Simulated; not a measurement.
## Single-point calculation, with input and output: WSeS

- system: WSeS (slab, 6 atoms in the cell)
- method: DFT PBE+D3(BJ), scalar-relativistic, plane waves, PAW, PAW set soft_1, no spin polarisation

Figures and captions count atoms from 1; the log counts them from 0 in places.

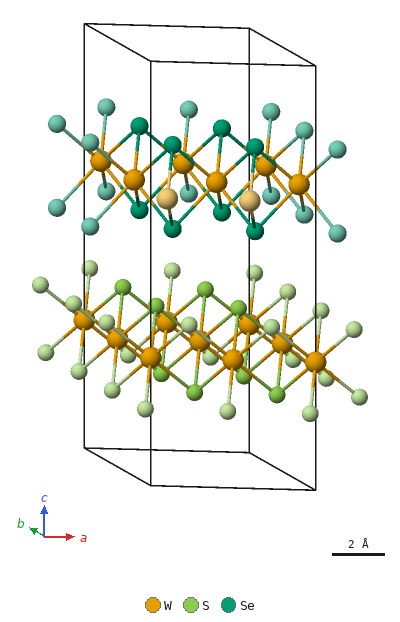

Fig. 1: The input geometry (ball-and-stick view of the 2 × 2 repeat of the cell, with the vacuum cut short, seen slightly off an axis; neighbours outside the cell are drawn fainter). An atom can appear more than once, as a periodic image. Near neighbours in the periodic cell (some may lie outside the picture): W has 6 S at 2.45 Å; S has 3 W at 2.45 Å; W has 6 Se at 2.51 Å; Se has 3 W at 2.51 Å.

Results in brief:

- outcome: converged
- electrons treated: 72
- free energy: −33519.5218 eV
- work function, top face: 4.75 eV
- work function, bottom face: 4.92 eV
- Fermi energy: 4.145 eV
- gap on the k-point mesh: none (metallic)
- work function (upper face): 4.75 eV
- largest force (length of the vector): 0.482 eV/Å
- hardware: 1 thread of Arm Neoverse N1, 24 GiB of memory available, shared host
- wall time: 77 s
- peak memory: 0.57 GiB

Remarks:

Spin–orbit coupling is left out, which matters for W.

The input:
```yaml
crystal:
  lattice:
    - [3.2272146421, 0.0, 0.0]
    - [-1.613607321, 2.7948498636, 0.0]
    - [0.0, 0.0, 24.0544431946]
  atoms:
    - { symbol: W, position: [0.0, 0.0, 0.2532948651] }
    - { symbol: S, position: [0.3333333333, 0.6666666667, 0.319514105] }
    - { symbol: S, position: [0.6666666667, 0.3333333333, 0.1870756252] }
    - { symbol: W, position: [0.0, 0.5, 0.5342085218] }
    - { symbol: Se, position: [0.3333333333, 1.1666666667, 0.6042311218] }
    - { symbol: Se, position: [0.3333333333, 1.1666666667, 0.4641859219] }
basis:
  ecutwfc: 420
kpoints:
  mp_grid: { grid: [12, 12, 1] }
hamiltonian:
  xc: pbe
  pseudopotentials: { kind: paw, paw: { folder: soft_1 } }
  dispersion: d3bj
scf:
  occupations: { method: gaussian, width: 0.1 }
output:
  forces: true
  eigenvalues: true
efield:
  axis: 3
  dipole_correction: true
  ramp_width: 0.04
```

Run as:
```bash
dft run input.yaml --threads 1 --pin off --max-ram 3072MiB --backend cpu --events-out ev --progress --plain --runs-dir out
```

What the program printed:
```
Engine: dft, aarch64-unknown-linux-gnu
Pseudopotentials: kind: paw
Pseudopotential: W, paw, valence charge 14, recommended cutoff 420 eV (normal), [file]
Pseudopotential: S, paw, valence charge 6, recommended cutoff 420 eV (normal), [file]
Pseudopotential: Se, paw, valence charge 16, recommended cutoff 420 eV (normal), [file]
Functional definition: PBE
  parameter kappa = 0.804
  parameter beta = 0.06672455060314922
  exchange = pbe_x(kappa = kappa, mu = beta*pi^2/3)
  correlation = pbe_c(beta = beta)
Crystal: 6 atoms, lattice volume = 216.961 Å³
Basis set: ecut = 420 eV, 4317 PW (Γ), exchange–correlation on 48×48×324 points (8 copies of the dense FFT grid, shifted against one another)
Bands: 44, of which v1, the nominal top of the filled ones, is band 36 counted from 1 (35 counted from 0)
Symmetry: 2 space group operations
Space group: Cm (ITA 8), of the structure as read, at distance tolerance 6.0e-5 Å
k-points: 43 of 144 (time reversal used)
Non-local potential: W, projectors of the file, l = 0: 3, l = 1: 2, l = 2: 2, l = 3: 1
Non-local potential: S, projectors of the file, l = 0: 2, l = 1: 2, l = 2: 1
Non-local potential: Se, projectors of the file, l = 0: 2, l = 1: 2, l = 2: 3, l = 3: 1
PAW form: soft (Blöchl's): semilocal exchange-correlation on the pseudo side does not see the compensation charge
PAW one-centre angular grid: W, 590 points (default); XC on 64 Gauss nodes
PAW one-centre angular grid: S, 110 points (default); XC on 64 Gauss nodes
PAW one-centre angular grid: Se, 590 points (default); XC on 64 Gauss nodes
Initial wavefunctions: pseudopotential atomic-orbital guess
Functional: x = pbe(κ = 0.804, μ = 0.2195149727645171), c = pbe(β = 0.06672455060314922)
SCF iter   1: F=—  HF=-33520.285316 eV  |F-HF|=—  |Δ(HF+E_count)|=         —  Δρ=3.03e-2  dr2=2.94e0  ethr=3.10e-3  p=-0.000 e·Å  D=-1.06e-6 V/Å  ΔV_dip=0.00 eV  dr2_dipole=7.64e-5  V_vac-E_F(+/−)=5.77/5.77 eV  ⟨swp⟩=9.8  Hψ=9091  notcnv=0
efield: sawtooth ramp at fractional position 0.8757 (placed from the atoms, in the widest stretch of the axis that holds none; the zero of the levels goes with the place), width 0.0400; the density the first Hamiltonian is built on has a dipole p = -0.000 e·Å; the dipole correction subtracts the counter field D = -1.06e-6 V/Å, which shifts the + side's vacuum level by +0.00 eV against the − side's; the planar-averaged density in the ramp window peaks in size at 3.0e-6 e/Å³
preconditioner: auto → LDOS  [metal: Δε(μ)=0.045 eV  Ē_g=8.678 eV  σ=0.100 eV  W_gap=0.25  n_scr=34 (ndim 8)  ℏωp=15.1 eV  f_vac=0.446  D(μ)=2.43/eV (n_scr^D=10)  β→1.0]
SCF iter   2: F=—  HF=-33521.520315 eV  |F-HF|=—  |Δ(HF+E_count)|=    1.23e0  Δρ=3.47e-2  dr2=3.85e1  ethr=3.10e-3  p=0.110 e·Å  D=9.18e-2 V/Å  ΔV_dip=-2.21 eV  dr2_dipole=7.72e0  V_vac-E_F(+/−)=2.04/4.24 eV  ⟨swp⟩=4.9  Hψ=5289  notcnv=0  defer=103  recentre
SCF iter   3: F=—  HF=-33519.638494 eV  |F-HF|=—  |Δ(HF+E_count)|=    1.88e0  Δρ=1.46e-2  dr2=5.80e-1  ethr=3.10e-3  p=0.011 e·Å  D=9.45e-3 V/Å  ΔV_dip=-0.23 eV  dr2_dipole=2.13e-3  V_vac-E_F(+/−)=5.06/5.29 eV  ⟨swp⟩=4.8  Hψ=4451  notcnv=0  defer=103
SCF iter   4: F=—  HF=-33519.576158 eV  |F-HF|=—  |Δ(HF+E_count)|=   6.23e-2  Δρ=6.08e-3  dr2=3.97e-1  ethr=8.06e-4  p=-0.014 e·Å  D=-1.16e-2 V/Å  ΔV_dip=0.28 eV  dr2_dipole=2.79e-2  V_vac-E_F(+/−)=5.28/5.00 eV  ⟨swp⟩=2.4  Hψ=2854  notcnv=0  defer=96
SCF iter   5: F=—  HF=-33519.596938 eV  |F-HF|=—  |Δ(HF+E_count)|=   2.08e-2  Δρ=5.42e-3  dr2=6.51e-1  ethr=5.52e-4  p=0.062 e·Å  D=5.14e-2 V/Å  ΔV_dip=-1.24 eV  dr2_dipole=1.64e-1  V_vac-E_F(+/−)=3.72/4.95 eV  ⟨swp⟩=3.6  Hψ=3096  notcnv=0  defer=96
SCF iter   6: F=—  HF=-33519.534272 eV  |F-HF|=—  |Δ(HF+E_count)|=   6.27e-2  Δρ=2.83e-3  dr2=9.44e-2  ethr=5.52e-4  p=0.032 e·Å  D=2.70e-2 V/Å  ΔV_dip=-0.65 eV  dr2_dipole=2.35e-2  V_vac-E_F(+/−)=4.29/4.94 eV  ⟨swp⟩=2.1  Hψ=2412  notcnv=0  defer=96
SCF iter   7: F=—  HF=-33519.522945 eV  |F-HF|=—  |Δ(HF+E_count)|=   1.13e-2  Δρ=9.19e-4  dr2=8.06e-3  ethr=1.31e-4  p=0.019 e·Å  D=1.55e-2 V/Å  ΔV_dip=-0.37 eV  dr2_dipole=3.65e-3  V_vac-E_F(+/−)=4.55/4.93 eV  ⟨swp⟩=2.0  Hψ=2327  notcnv=0  defer=94
SCF iter   8: F=—  HF=-33519.522159 eV  |F-HF|=—  |Δ(HF+E_count)|=   7.86e-4  Δρ=2.78e-4  dr2=1.57e-3  ethr=1.12e-5  p=0.015 e·Å  D=1.24e-2 V/Å  ΔV_dip=-0.30 eV  dr2_dipole=9.13e-4  V_vac-E_F(+/−)=4.62/4.92 eV  ⟨swp⟩=2.0  Hψ=2463  notcnv=0  defer=94
SCF iter   9: F=—  HF=-33519.522038 eV  |F-HF|=—  |Δ(HF+E_count)|=   1.21e-4  Δρ=1.83e-4  dr2=1.10e-3  ethr=2.18e-6  p=0.013 e·Å  D=1.11e-2 V/Å  ΔV_dip=-0.27 eV  dr2_dipole=5.59e-4  V_vac-E_F(+/−)=4.65/4.92 eV  ⟨swp⟩=1.8  Hψ=1931  notcnv=0  defer=94
SCF iter  10: F=—  HF=-33519.521800 eV  |F-HF|=—  |Δ(HF+E_count)|=   2.37e-4  Δρ=1.17e-4  dr2=6.19e-5  ethr=1.53e-6  p=0.009 e·Å  D=7.72e-3 V/Å  ΔV_dip=-0.19 eV  dr2_dipole=5.22e-6  V_vac-E_F(+/−)=4.73/4.92 eV  ⟨swp⟩=2.0  Hψ=2246  notcnv=0  defer=94
SCF iter  11: F=—  HF=-33519.521771 eV  |F-HF|=—  |Δ(HF+E_count)|=   2.91e-5  Δρ=3.72e-5  dr2=1.30e-5  ethr=8.59e-8  p=0.009 e·Å  D=7.29e-3 V/Å  ΔV_dip=-0.18 eV  dr2_dipole=6.23e-6  V_vac-E_F(+/−)=4.74/4.92 eV  ⟨swp⟩=2.1  Hψ=2668  notcnv=0  defer=98
SCF iter  12: F=—  HF=-33519.521770 eV  |F-HF|=—  |Δ(HF+E_count)|=   1.05e-6  Δρ=8.34e-6  dr2=2.03e-7  ethr=1.81e-8  p=0.008 e·Å  D=6.93e-3 V/Å  ΔV_dip=-0.17 eV  dr2_dipole=1.30e-9  V_vac-E_F(+/−)=4.75/4.92 eV  ⟨swp⟩=2.0  Hψ=2299  notcnv=0  defer=98
SCF iter  13: F=-33519.521770 eV  HF=-33519.521770 eV  |F-HF|=1.76e-8  |Δ(HF+E_count)|=   1.65e-7  Δρ=2.60e-6  dr2=4.19e-8  ethr=1.39e-10  p=0.008 e·Å  D=6.92e-3 V/Å  ΔV_dip=-0.17 eV  dr2_dipole=5.69e-9  V_vac-E_F(+/−)=4.75/4.92 eV  ⟨swp⟩=15.1  Hψ=10067  notcnv=0
SCF 1 converged in 13 iterations: F = -33519.521770 eV  dr2 = 4.19e-8
  greatest PAW one-centre occupation: 1.000 electrons in one spin orbital (limit 2), on the Se atom at site 5 (counted from 0), in its partial waves of l = 2
```

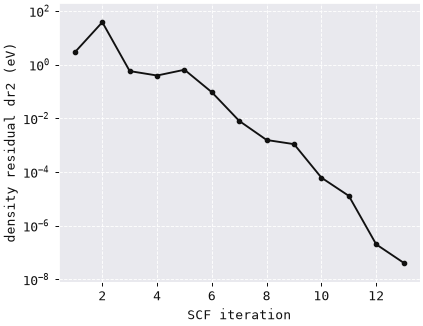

Fig. 2: Convergence of the self-consistent field: density residual dr2 against the SCF iteration. The residual comes down, with one marked jump up, by a factor of about 15, at step 2.

```
SCF converged after 13 iterations
Free energy (F): -33519.521770 eV
Harris-Foulkes:  -33519.521770 eV  (|F-HF|=1.76e-8)
Internal energy: -33519.508666 eV  (E = F + TS)
E sigma→0 (E₀):  -33519.515218 eV
Entropy (-TS):   -0.013105 eV (-2.184 meV/atom)
Fermi energy:    4.145420 eV
Dipole field:    D = 0.006825 V/Å  (p = 0.008183 e·Å, saw-weighted, corrected)
Work function:   Φ+ = 4.7512 eV   Φ− = 4.9153 eV
Levels:          The Fermi level and band energies are counted from a zero that moves with the ramp; work functions are not
--- Per-component energies (eV) ---
  E_band       = -1632.679482
  E_kinetic    = 1277.884428
  E_local      = -60828.224073  (includes V_loc(G=0)·N_el)
  E_nonlocal   = -690.158842
  E_hartree    = 30068.303797
  E_xc         = -884.002903
  E_vxc        = -809.821287  (∫ρ·V_xc dr)
  E_paw        = -22631.963352  (= ΣΔE_a)
  E_vpaw       = -718.529423  (= ΣTr[D̂ρ^β])
  E_aug_tail   = -0.000426  (compensation charges beyond the density's cutoff)
  E_efield     = 0.000028  (sawtooth field / dipole correction)
  E_vefield    = -0.438619  (∫n·V_field dr)
  E_ewald      = 20170.864925
  E_disp       = -2.212250  (pairwise vdW)
  E_smearing   = -0.013105  (= −TS)
  E_closure    = 0.000000  (closes the sum)
  Σ components = -33519.521770   (vs F -33519.521770, Δ=0.00e0)
--- Forces (eV/Å), atoms counted from 1 ---
  atom   1  W     -0.00405515    -0.00234124     0.05840315
  atom   2  S      0.00171509     0.00099021    -0.41320743
  atom   3  S      0.00144442     0.00083394     0.48093664
  atom   4  W     -0.00120239    -0.00069420    -0.04752036
  atom   5  Se    -0.00128380    -0.00074120     0.40332708
  atom   6  Se     0.00338211     0.00195266    -0.48189763
  max |Σ_I F_I| component: 4.14e-5 eV/Å
--- Band table (eV; the first three rows and the last of 43) ---
  k-point 0: bands = ["-70.8281", "-70.0175", "-43.6857", "-43.6857", "-43.6829", "-43.6829", "-43.6551", "-43.6548", "-43.6499", "-43.6499", "-43.6426", "-43.6366", "-34.9711", "-34.9696", "-34.9389", "-34.3269", "-34.1318", "-34.1316", "-11.1970", "-11.1284", "-9.9066", "-9.7150", "-2.9142", "-2.5236", "0.0919", "0.0919", "0.7531", "1.5978", "1.5979", "1.6565", "2.7940", "2.7942", "3.1295", "3.3774", "3.3778", "3.5801", "3.5805", "3.6047", "7.0487", "7.0516", "7.1999", "7.2055", "7.4258", "7.4335"]
  k-point 1: bands = ["-70.8272", "-70.0166", "-43.6857", "-43.6853", "-43.6830", "-43.6826", "-43.6552", "-43.6549", "-43.6501", "-43.6499", "-43.6424", "-43.6364", "-34.9900", "-34.9745", "-34.9355", "-34.3228", "-34.1515", "-34.1362", "-11.0834", "-11.0149", "-9.8493", "-9.6824", "-2.7719", "-2.3804", "-0.3473", "0.1545", "0.9695", "1.2671", "1.5697", "1.7097", "2.3998", "2.6022", "2.7685", "2.7829", "3.1543", "3.4875", "4.1409", "4.1746", "6.7198", "6.8034", "7.0487", "7.1067", "7.2436", "7.3872"]
  k-point 2: bands = ["-70.8247", "-70.0141", "-43.6857", "-43.6843", "-43.6830", "-43.6815", "-43.6555", "-43.6551", "-43.6505", "-43.6501", "-43.6420", "-43.6359", "-35.0423", "-34.9868", "-34.9261", "-34.3118", "-34.2050", "-34.1486", "-10.7572", "-10.6904", "-9.6889", "-9.5858", "-2.3744", "-1.9868", "-0.9362", "0.2821", "0.4703", "0.7081", "0.9602", "1.6854", "2.0182", "2.1555", "2.2331", "2.5482", "3.0325", "3.2401", "4.4921", "4.7054", "6.0466", "6.5760", "6.7251", "6.7863", "7.3695", "7.6556"]
  k-point 42: bands = ["-70.8145", "-70.0040", "-43.6860", "-43.6830", "-43.6801", "-43.6773", "-43.6571", "-43.6559", "-43.6522", "-43.6506", "-43.6399", "-43.6337", "-35.2508", "-35.0382", "-34.8875", "-34.4190", "-34.2662", "-34.1991", "-9.4326", "-8.9623", "-8.8048", "-8.6838", "-3.2552", "-2.7243", "-1.5318", "-1.2708", "-0.9185", "-0.4371", "-0.0559", "0.8886", "0.9054", "1.5791", "2.0301", "2.2086", "2.8195", "3.1186", "5.7026", "6.3482", "6.5836", "6.7946", "7.5685", "7.7981", "8.1210", "8.4736"]
```

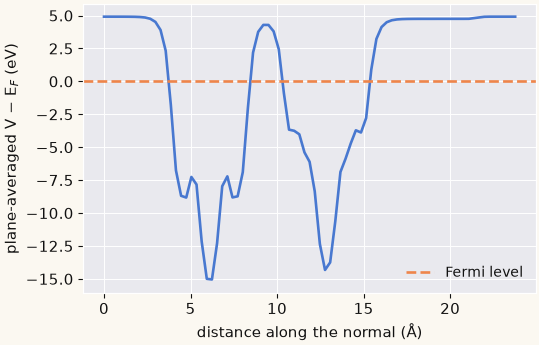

Fig. 3: Plane average of the electrostatic potential energy of an electron across the cell, from the Fermi level. The vacuum level lies 4.75 eV above the Fermi level on the upper side and 4.92 eV on the lower.

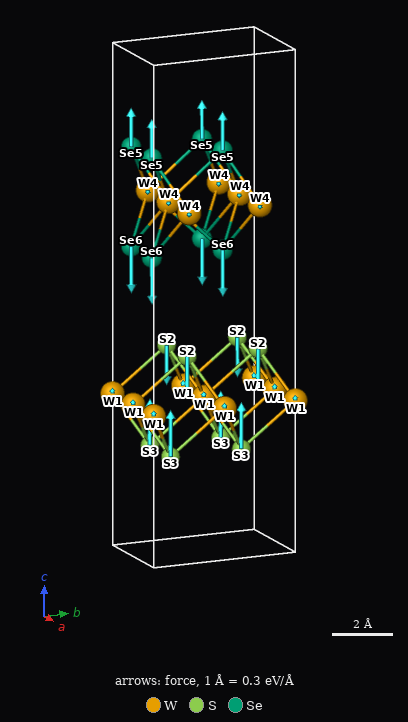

Fig. 4: Forces on the atoms as teal arrows (ball-and-stick view of the 2 × 2 repeat of the cell, with the vacuum cut short, seen slightly off an axis; atoms are numbered from 1 in the order of the input). The largest act on Se6 (0.48 eV/Å); S3 (0.48 eV/Å); S2 (0.41 eV/Å); Se5 (0.40 eV/Å). The geometry is not a stationary point of this energy.
